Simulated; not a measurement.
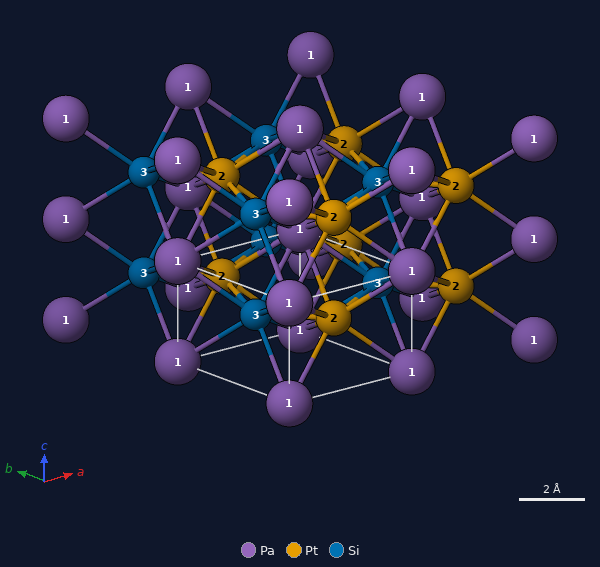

*The input geometry (ball-and-stick view of the cell of the calculation, repeated 2 × 2 × 2, seen at an oblique angle; atoms are numbered from 1 in the order of the input).*

**Run report: PaPtSi, geometry relaxation**

PaPtSi (P-6m2, 3 atoms in the cell), computed with DFT PBEsol, scalar-relativistic, plane waves, PAW, spin-polarised.

The structure was built on a prototype by a generator; it need not be a known phase. It belongs to a series of runs on one base structure; here: volume 19.020 Å³/atom. Figures and captions count atoms from 1; the log counts them from 0 in places.

Input:
```yaml
crystal:
  lattice:
    - [4.2065312057, -1.0e-10, 0.0]
    - [-2.1032656027, 3.642962886, 0.0]
    - [0.0, 0.0, 3.7235766366]
  atoms:
    - { symbol: Pa, position: [0.0, 0.0, 0.0], spin: 0.05 }
    - { symbol: Pt, position: [0.6666666667, 0.3333333333, 0.5] }
    - { symbol: Si, position: [0.3333333333, 0.6666666667, 0.5] }
basis:
  ecutwfc: 420
  ecutrho_ratio: 4
kpoints:
  mp_grid: { grid: [8, 8, 8] }
hamiltonian:
  xc: pbesol
scf:
  occupations: { method: gaussian, width: 0.05 }
output:
  forces: true
  stress: true
  eigenvalues: true
  populations: true
magnetization:
  spin_polarized: true
relax:
  f_tol: 0.01
  max_steps: 40
  cell: { stress_tol: 0.1, fix: [volume] }
```

Hardware: 4 threads of an x86-64 CPU, shared host.

Launched with:
```bash
dft run input.yaml --threads 4 --pin off --max-ram 4096MiB --backend cpu --events-out ev --progress --plain --runs-dir out
```

Output:
```
Warning: where an SCF of this run starts from atoms to list the orders of its open shells, Pa (site 0, from 0) starts with 1.24 μB on its 5f shell, in the place of the 0.05 μB that the deck gives it: an open f shell starts with all that it can hold by Hund's first rule. To start from spheres of the given moment, type scf.initial_density.shell_occupations: []
Pa: projections on atomic orbitals take those of the free atom [Xe 4f14 5d10] 5f2 6s2 6p6 6d1 7s2, of charge +0.00 (hamiltonian.pseudopotentials.projection_atoms); the dataset's partial waves leave at most 6.5e-5 of an orbital's norm unspanned inside its sphere
band count auto-derived: 27 (N_el = 35.0; filled up to band 18; 22 by the electrons, moments and atoms)
Engine: dft, x86_64-unknown-linux-gnu
Pseudopotentials: kind: paw
Pseudopotential: Pa, paw, valence charge 13, recommended cutoff 420 eV (normal), Pa.paw
Pseudopotential: Pt, paw, valence charge 18, recommended cutoff 420 eV (normal), Pt.paw
Pseudopotential: Si, paw, valence charge 4, recommended cutoff 420 eV (normal), Si.paw
Functional definition: PBEsol
  exchange = pbesol_x
  correlation = pbesol_c
Crystal: 3 atoms, lattice volume = 57.061 Å³
Basis set: ecut = 420 eV, 1147 PW (Γ), exchange–correlation on 60×60×50 points (8 copies of the dense FFT grid, shifted against one another)
Bands: 27, of which v1, the nominal top of the filled ones, is band 18 counted from 1 (17 counted from 0)
Symmetry: 12 space group operations
Space group: P-6m2 (ITA 187), of the structure as read, at distance tolerance 3.8e-5 Å
Magnetic group: BNS 187.209 (UNI 1439), of the structure as read, at distance tolerance 3.8e-5 Å
k-points: 50 of 512 (time reversal used)
Non-local potential: Pa, projectors of the file, l = 0: 3, l = 1: 2, l = 2: 2, l = 3: 3
Non-local potential: Pt, projectors of the file, l = 0: 3, l = 1: 2, l = 2: 2, l = 3: 1
Non-local potential: Si, projectors of the file, l = 0: 2, l = 1: 2, l = 2: 2
PAW form: soft (Blöchl's): semilocal exchange-correlation on the pseudo side does not see the compensation charge
PAW frozen core: Pa, regenerated for the run's functional, and the local potential with it (the file was generated under x = pbe(κ = 0.804, μ = 0.2195149727645171), c = pbe(β = 0.06672455060314922))
PAW frozen core: Pt, regenerated for the run's functional, and the local potential with it (the file was generated under x = pbe(κ = 0.804, μ = 0.2195149727645171), c = pbe(β = 0.06672455060314922))
PAW frozen core: Si, regenerated for the run's functional, and the local potential with it (the file was generated under x = pbe(κ = 0.804, μ = 0.2195149727645171), c = pbe(β = 0.06672455060314922))
PAW one-centre angular grid: Pa, 590 points (default); XC on 64 Gauss nodes
PAW one-centre angular grid: Pt, 590 points (default); XC on 64 Gauss nodes
PAW one-centre angular grid: Si, 110 points (default); XC on 64 Gauss nodes
Initial density: superposition of atomic densities (chi_scale 0.1, normalization cell, long waves kept (reshape's long-wave potential 0.00 eV rms))
Starting moments: Σ|m| = 0.05 μB on 1 of 3 sites
Initial wavefunctions: pseudopotential atomic-orbital guess
Functional: x = pbesol(κ = 0.804, μ = 0.12345679012345678), c = pbesol(β = 0.046)
SCF iter   1: F=—  HF=-26480.585832 eV  |F-HF|=—  |Δ(HF+E_count)|=         —  Δρ=9.93e-2 (↑9.73e-2 ↓9.93e-2)  dr2=3.32e1  dr2_m=7.32e-1  M=0.112 μB ∫|m|=0.192 μB  β_m=0.30  ethr=3.10e-3  ⟨swp⟩=5.7  Hψ=11421  notcnv=0
Mixer restart at iter 1: flushing history
preconditioner: auto → Kerker (q_TF=auto, 2.515 Å⁻¹)  [metal: Δε(μ)=0.010 eV  Ē_g=9.233 eV  σ=0.050 eV  W_gap=0.11  n_scr=20 (ndim 8)  ℏωp=24.6 eV  f_vac=0.000  D(μ)=2.82/eV (n_scr^D=26)]
spin=Collinear: Kerker preconditioning applied to the charge; magnetization (m = ρ↑ − ρ↓) channel mixes plain (no charge-response kernel on spin).
SCF iter   2: F=—  HF=-26475.845654 eV  |F-HF|=—  |Δ(HF+E_count)|=    4.74e0  Δρ=4.19e-2 (↑4.19e-2 ↓4.00e-2)  dr2=3.71e0  dr2_m=3.48e-1  M=0.144 μB ∫|m|=0.187 μB  β_m=0.38  ethr=3.10e-3  ⟨swp⟩=2.3  Hψ=5935  notcnv=0  defer=215
SCF iter   3: F=—  HF=-26475.173540 eV  |F-HF|=—  |Δ(HF+E_count)|=   6.72e-1  Δρ=1.74e-2 (↑1.74e-2 ↓1.38e-2)  dr2=1.17e-1  dr2_m=8.88e-2  M=0.135 μB ∫|m|=0.158 μB  β_m=0.69  ethr=3.10e-3  ⟨swp⟩=2.0  Hψ=4998  notcnv=0  defer=213
SCF iter   4: F=—  HF=-26475.199503 eV  |F-HF|=—  |Δ(HF+E_count)|=   2.60e-2  Δρ=3.65e-3 (↑3.65e-3 ↓3.00e-3)  dr2=5.04e-2  dr2_m=2.15e-4  M=0.069 μB ∫|m|=0.074 μB  β_m=0.67  ethr=3.34e-4  ⟨swp⟩=2.1  Hψ=5037  notcnv=0  defer=213
SCF iter   5: F=—  HF=-26475.193303 eV  |F-HF|=—  |Δ(HF+E_count)|=   6.20e-3  Δρ=1.64e-3 (↑1.64e-3 ↓1.17e-3)  dr2=8.67e-3  dr2_m=1.02e-4  M=0.054 μB ∫|m|=0.056 μB  β_m=0.83  ethr=1.44e-4  ⟨swp⟩=2.3  Hψ=4099  notcnv=0  defer=213
SCF iter   6: F=—  HF=-26475.191871 eV  |F-HF|=—  |Δ(HF+E_count)|=   1.43e-3  Δρ=3.05e-4 (↑2.67e-4 ↓3.05e-4)  dr2=1.34e-4  dr2_m=1.52e-5  M=0.027 μB ∫|m|=0.028 μB  β_m=0.92  ethr=2.48e-5  ⟨swp⟩=2.2  Hψ=4575  notcnv=0  defer=213
SCF iter   7: F=—  HF=-26475.191934 eV  |F-HF|=—  |Δ(HF+E_count)|=   6.24e-5  Δρ=1.74e-4 (↑8.27e-5 ↓1.74e-4)  dr2=1.49e-5  dr2_m=6.56e-6  M=0.018 μB ∫|m|=0.019 μB  β_m=0.96  ethr=3.84e-7  ⟨swp⟩=2.1  Hψ=3684  notcnv=0  defer=213
SCF iter   8: F=—  HF=-26475.191984 eV  |F-HF|=—  |Δ(HF+E_count)|=   5.04e-5  Δρ=1.34e-4 (↑6.03e-5 ↓1.34e-4)  dr2=1.44e-5  dr2_m=3.49e-6  M=0.013 μB ∫|m|=0.013 μB  β_m=0.98  ethr=4.26e-8  ⟨swp⟩=2.0  Hψ=4071  notcnv=0  defer=213
SCF iter   9: F=—  HF=-26475.192003 eV  |F-HF|=—  |Δ(HF+E_count)|=   1.89e-5  Δρ=3.65e-5 (↑3.65e-5 ↓1.56e-5)  dr2=7.94e-7  dr2_m=2.48e-7  M=0.003 μB ∫|m|=0.003 μB  β_m=0.99  ethr=4.13e-8  ⟨swp⟩=2.0  Hψ=4079  notcnv=0  defer=213
SCF iter  10: F=—  HF=-26475.192005 eV  |F-HF|=—  |Δ(HF+E_count)|=   2.41e-6  Δρ=2.01e-5 (↑2.01e-5 ↓1.37e-5)  dr2=8.23e-8  dr2_m=1.36e-7  M=0.003 μB ∫|m|=0.003 μB  β_m=0.99  ethr=2.27e-9  ⟨swp⟩=2.0  Hψ=4074  notcnv=0  defer=213
SCF iter  11: F=—  HF=-26475.192006 eV  |F-HF|=—  |Δ(HF+E_count)|=   4.37e-7  Δρ=6.94e-6 (↑6.94e-6 ↓3.87e-6)  dr2=5.58e-8  dr2_m=7.87e-9  M=0.001 μB ∫|m|=0.001 μB  β_m=1.00  ethr=2.35e-10  ⟨swp⟩=2.1  Hψ=4083  notcnv=0  defer=213
SCF iter  12: F=—  HF=-26475.192006 eV  |F-HF|=—  |Δ(HF+E_count)|=   6.90e-8  Δρ=1.07e-6 (↑1.02e-6 ↓1.07e-6)  dr2=4.08e-9  dr2_m=3.11e-11  M=-0.000 μB ∫|m|=0.000 μB  β_m=1.00  ethr=1.59e-10  ⟨swp⟩=2.0  Hψ=4073  notcnv=0  defer=213
SCF iter  13: F=-26475.192006 eV  HF=-26475.192006 eV  |F-HF|=1.49e-10  |Δ(HF+E_count)|=   4.12e-9  Δρ=2.88e-7 (↑2.07e-7 ↓2.88e-7)  dr2=1.95e-10  dr2_m=3.02e-12  M=-0.000 μB ∫|m|=0.000 μB  ethr=1.17e-11  ⟨swp⟩=7.3  Hψ=10349  notcnv=0
WARN: the starting moments were not kept: the SCF closed with an absolute magnetisation of 1.6e-5 μB, where they sum to 0.05 μB in size (1 site). That is at most 0.1 of that sum. Measured as dr2_m measures the in/out step, that magnetisation stands 3.8e-11 eV from none, at or under the dr2_threshold of 1.0e-7 eV: it is no larger than a step whose dr2_m would equal this threshold. The system may hold no moment; this SCF shows only that its start led to no more than that. To try another start: raise the starting moments (crystal.atoms[].spin, magnetization.per_species, magnetization.initial_magnetization, or on a non-collinear deck that types none of these the spinor_matrix: blocks that start its atoms; where the total moment is fixed, keep their sum and leave initial_magnetization as it is; typed ones take the place of any that the run laid by itself, positive ones on a crystal's lanthanoids without a Hubbard term where scf.initial_density.shell_occupations: [] is typed) or, if the notice of its spin-set hold's release reads "site moments contracting" or "site moments show no strong build", lengthen the hold (scf.mixing.spin_hold: { on: { confirm: 4 } }). Each may lead to a state that holds a moment. A second SCF, from the converged charge density, with the starting moments and any scf.initial_density.shell_occupations laid on it anew, would have followed, and was not run: the deck does not ask for one (magnetization.retry_lost_moments is false, the default). To let it run, set magnetization.retry_lost_moments: true and run the deck again, where that key's refused combinations let it; where memory then withholds it, that run's warning says so.
SCF 1 converged in 13 iterations: F = -26475.192006 eV  dr2 = 1.95e-10
  greatest PAW one-centre occupation: 1.000 electrons in one spin orbital (limit 2), on the Pt atom at site 1 (counted from 0), in its partial waves of l = 0
relax step   1: F+E_penalty+E_count = -26475.19200570 eV  Δ(F+E_penalty+E_count) = +0.000e0 eV  max|allowed force component| = 6.168e-17 eV/Å  Δτ_max = 0.0000 Å  P = -0.596 GPa  Ω = 57.061 Å³  fix = [volume]  reactions: volume -0.596 GPa  (13 SCF iters, dr2 threshold 1.00e-7 eV, accepted)
Initial density: handed on by an earlier stage of this run
Starting moments: Σ|m| = 0.05 μB on 1 of 3 sites; this step starts from the density that it was given
Initial wavefunctions: pseudopotential atomic-orbital guess (no wavefunctions were taken with the density)
iter 1 solved again at ethr=2.11e-7 eV; its pass at ethr=3.10e-3 eV (dr2=7.37e-5 eV) is discarded
SCF iter   1: F=—  HF=-26475.192007 eV  |F-HF|=—  |Δ(HF+E_count)|=         —  Δρ=5.82e-7 (↑5.55e-7 ↓5.82e-7)  dr2=8.26e-10  dr2_m=2.41e-12  M=-0.000 μB ∫|m|=0.000 μB  β_m=0.65  ethr=2.11e-7  ⟨swp⟩=3.1  Hψ=17870  notcnv=0
eigensolver tolerance schedule: the retry pair's looser diagonalisation over-reported the residual by 89263.12 of it (diagonalisation noise at an unbounded share of the residual, at the tolerance the schedule requests for it); recorded, not acted on — ethr = c·dr2/N_el stays at c = 1.0e-1
preconditioner: auto → Kerker (q_TF=auto, 2.515 Å⁻¹)  [metal: Δε(μ)=0.032 eV  Ē_g=9.105 eV  σ=0.050 eV  W_gap=0.32  n_scr=20 (ndim 8)  ℏωp=24.6 eV  f_vac=0.000  D(μ)=4.59/eV (n_scr^D=58)]
spin=Collinear: Kerker preconditioning applied to the charge; magnetization (m = ρ↑ − ρ↓) channel mixes plain (no charge-response kernel on spin).
SCF iter   2: F=—  HF=-26475.192006 eV  |F-HF|=—  |Δ(HF+E_count)|=   1.39e-6  Δρ=4.54e-7 (↑4.54e-7 ↓4.32e-7)  dr2=5.87e-10  dr2_m=4.64e-12  M=-0.000 μB ∫|m|=0.000 μB  β_m=0.34  ethr=2.36e-12  ⟨swp⟩=4.0  Hψ=6994  notcnv=0
SCF iter   3: F=—  HF=-26475.192006 eV  |F-HF|=—  |Δ(HF+E_count)|=  1.16e-10  Δρ=2.43e-7 (↑2.43e-7 ↓2.23e-7)  dr2=1.40e-10  dr2_m=4.18e-12  M=-0.000 μB ∫|m|=0.000 μB  β_m=0.67  ethr=1.68e-12  ⟨swp⟩=1.2  Hψ=2848  notcnv=0
SCF iter   4: F=-26475.192006 eV  HF=-26475.192006 eV  |F-HF|=1.46e-11  |Δ(HF+E_count)|=  1.09e-11  Δρ=1.07e-7 (↑8.48e-8 ↓1.07e-7)  dr2=2.13e-11  dr2_m=1.41e-12  M=-0.000 μB ∫|m|=0.000 μB  ethr=1.00e-12  ⟨swp⟩=3.0  Hψ=7893  notcnv=0
the starting moments were not kept: the SCF closed with an absolute magnetisation of 1.1e-5 μB, where they sum to 0.05 μB in size (1 site). That is at most 0.1 of that sum. Measured as dr2_m measures the in/out step, that magnetisation stands 1.7e-11 eV from none, at or under the dr2_threshold of 1.2e-10 eV: it is no larger than a step whose dr2_m would equal this threshold.
SCF 2 converged in 4 iterations: F = -26475.192006 eV  dr2 = 2.13e-11
relax step   2: F+E_penalty+E_count = -26475.19200570 eV  Δ(F+E_penalty+E_count) = -1.237e-10 eV  max|allowed force component| = 1.604e-16 eV/Å  Δτ_max = 0.0000 Å  P = -0.596 GPa  Ω = 57.061 Å³  fix = [volume]  reactions: volume -0.596 GPa  stress off target by 6.23e-2 GPa on what of the cell is left free  SCF on the basis re-selected at this cell (its energy is not comparable with the rows above)  (4 SCF iters)
```

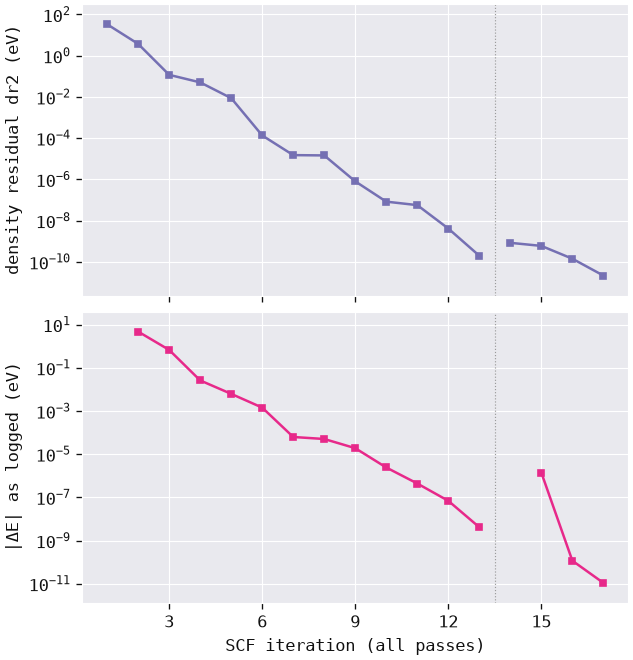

*Convergence of the self-consistent field: density residual dr2 and size of the energy change against the SCF iteration. The dotted lines part the SCF passes of the relaxation: geometry steps, rejected trials and re-solves on a re-selected basis.*

The passes take 13 and 4 iterations.

```
basis re-selected at this cell: Δ(F+E_penalty+E_count) = -1.237e-10 eV, ΔP = +0.000 GPa vs the last step (what re-selecting the basis moved, of the pressure what is left beyond the Pulay correction that the steps carried, after the strain that the cell walked since its last selection, with what the two solves' SCF thresholds leave and, on support functions, any second-order correction that the steps lacked; it is no measure of the basis error at this ecutwfc). This SCF's stress stands 6.23e-2 GPa from its target on what of the cell is left free (relax.cell.stress_tol is 1.00e-1 GPa) and its largest allowed force component is 1.60e-16 eV/Å (relax.f_tol is 1.00e-2 eV/Å): within both
SCF converged after 4 iterations
Magnetization: -0.0000 μB (17.5000 up, 17.5000 down)
Absolute magnetization: 0.0000 μB (∫|ρ↑−ρ↓|, with the PAW one-centre terms)
Spin contamination: 0.0000 ħ² per cell (⟨S²⟩ above its minimum at these occupations)
Per-site moments (μB) at R_I (Å): [(-5.999612714176746e-6, 1.2623145247419802), (-1.1202629427403458e-7, 1.001814793636), (-9.181264586357142e-8, 1.001814793636)]
Free energy (F): -26475.192006 eV
Harris-Foulkes:  -26475.192006 eV  (|F-HF|=1.46e-11)
Internal energy: -26475.186266 eV  (E = F + TS)
E sigma→0 (E₀):  -26475.189136 eV
Entropy (-TS):   -0.005740 eV (-1.913 meV/atom)
Fermi energy:    17.524103 eV
--- Per-component energies (eV) ---
  E_band       = -177.251581
  E_kinetic    = 930.144405
  E_local      = -2593.263303  (includes V_loc(G=0)·N_el)
  E_nonlocal   = 416.244648
  E_hartree    = 998.896427
  E_xc         = -552.412449
  E_vxc        = -532.270660  (∫ρ·V_xc dr)
  E_paw        = -22095.009086  (= ΣΔE_a)
  E_vpaw       = -395.899566  (= ΣTr[D̂ρ^β])
  E_aug_tail   = 0.000208  (compensation charges beyond the density's cutoff)
  E_ewald      = -3580.263420
  E_core_change = 0.476304  (= ΣΔE_core)
  E_smearing   = -0.005740  (= −TS)
  E_closure    = 0.000000  (closes the sum)
  Σ components = -26475.192006   (vs F -26475.192006, Δ=0.00e0)
--- Forces (eV/Å), atoms counted from 1 ---
  atom   1  Pa     0.00000000     0.00000000     0.00000000
  atom   2  Pt     0.00000000     0.00000000     0.00000000
  atom   3  Si     0.00000000    -0.00000000     0.00000000
  max |Σ_I F_I| component: 1.85e-16 eV/Å
--- Stress (GPa, compression-positive) ---
       -0.626677       0.000000       0.000000
       -0.000000      -0.626677       0.000000
        0.000000       0.000000      -0.533278
  P = ⅓ Tr σ = -0.5955 GPa (-5.955 kbar)
--- Band table (eV; the first three rows and the last of 100) ---
  k-point 0 ↑: bands = ["-81.7044", "-35.9513", "-35.9513", "-35.7539", "-24.5750", "-0.9442", "-0.9442", "-0.7591", "7.0141", "12.0070", "12.0070", "12.2736", "13.4720", "13.4720", "16.2217", "16.7199", "16.7199", "17.2670", "18.4387", "18.4387", "18.5726", "18.5726", "18.6675", "18.7435", "20.4547", "21.3465", "21.3465"]
  k-point 1 ↑: bands = ["-81.7044", "-35.9512", "-35.9512", "-35.7550", "-24.5691", "-0.9336", "-0.9286", "-0.9286", "7.3046", "11.9063", "11.9063", "12.4194", "13.4538", "13.4538", "16.3337", "16.7552", "16.7552", "16.9176", "18.4394", "18.4394", "18.6426", "18.6426", "18.6703", "18.7568", "20.1218", "21.0740", "21.0740"]
  k-point 2 ↑: bands = ["-81.7044", "-35.9510", "-35.9510", "-35.7574", "-24.5547", "-1.3182", "-0.8907", "-0.8907", "8.0260", "11.7102", "11.7102", "12.7384", "13.3204", "13.3204", "15.6316", "16.8982", "16.8982", "17.1360", "18.4955", "18.4955", "18.5748", "18.6770", "18.8188", "18.8188", "20.2702", "20.6892", "20.6892"]
  k-point 49 ↓: bands = ["-81.7043", "-35.9526", "-35.9519", "-35.7601", "-24.5232", "-1.5670", "-1.1853", "-1.0560", "9.0497", "11.2527", "12.8275", "13.2413", "13.4599", "14.0419", "14.8157", "15.9325", "16.4176", "17.2603", "17.9585", "18.0690", "18.2090", "18.6130", "18.6718", "18.6737", "18.7664", "22.4852", "22.9147"]
--- Relaxed structure (1 steps of the walk, 1 accepted, 1 SCFs on fresh bases) ---
  F+E_penalty+E_count = -26475.19200570 eV   max|allowed force component| = 1.604e-16 eV/Å   (the final SCF, on the basis selected at the relaxed cell)
  cell:  # Å, volume = 57.0610 Å³
    - [4.206531205701048, -1.3660244206318479e-10, 0.0]
    - [-2.1032656027322227, 3.642962886017393, 0.0]
    - [0.0, 0.0, 3.7235766366]
  atoms:
    - { symbol: Pa, position: [0.0, 0.0, 0.0] }
    - { symbol: Pt, position: [0.6666666666666667, 0.3333333333333333, 0.5] }
    - { symbol: Si, position: [0.3333333333333333, 0.6666666666666665, 0.5] }
--- Löwdin populations: 3 sites ---
  site symbol       q [e]    m [muB]
     0     Pa     13.4432    -0.0000
     1     Pt     17.3866     0.0000
     2     Si      3.9935    -0.0000
  spilling = 0.005048 (of n_electrons = 35.000000)
```

Trajectory as extended XYZ (Å, eV, eV/Å), 2 frames, from step=1 to step=2:
```
3
Lattice="4.2065 0.0000 0.0000 -2.1033 3.6430 0.0000 0.0000 0.0000 3.7236" Properties=species:S:1:pos:R:3:forces:R:3 step=1 energy=-26475.19201 pressure_GPa=-0.60
Pa    0.0000    0.0000    0.0000    0.0000   0.0000   0.0000
Pt    2.1033    1.2143    1.8618    0.0000   0.0000   0.0000
Si    0.0000    2.4286    1.8618    0.0000   0.0000   0.0000
3
Lattice="4.2065 0.0000 0.0000 -2.1033 3.6430 0.0000 0.0000 0.0000 3.7236" Properties=species:S:1:pos:R:3:forces:R:3 step=2 energy=-26475.19201 pressure_GPa=-0.60
Pa    0.0000    0.0000    0.0000    0.0000   0.0000   0.0000
Pt    2.1033    1.2143    1.8618    0.0000   0.0000   0.0000
Si    0.0000    2.4286    1.8618    0.0000   0.0000   0.0000
```

Summary:

```json
{"quantity": "outcome", "value": "converged"}
{"quantity": "space group (tolerance 0.01 Å)", "value": "P-6m2 (187)"}
{"quantity": "electrons treated", "value": "35"}
{"quantity": "free energy", "value": "−26475.1920 eV"}
{"quantity": "Fermi energy", "value": "17.524 eV"}
{"quantity": "gap on the k-point mesh", "value": "none (metallic)"}
{"quantity": "net moment of the cell", "value": "0.00 μB"}
{"quantity": "integrated absolute moment", "value": "0.00 μB"}
{"quantity": "pressure", "value": "−0.60 GPa"}
{"quantity": "final volume", "value": "57.06 Å³"}
{"quantity": "largest force (length of the vector) at the end", "value": "under 0.001 eV/Å"}
{"quantity": "final cell", "value": "a = 4.207 Å, b = 4.207 Å, c = 3.724 Å, α = 90.00°, β = 90.00°, γ = 120.00°"}
{"quantity": "wall time", "value": "7.9 s (CPU time 27 s)"}
{"quantity": "peak memory", "value": "0.55 GiB"}
```

Warnings of the run: some starting moments were not kept. Spin–orbit coupling is left out, which matters for Pa and Pt.
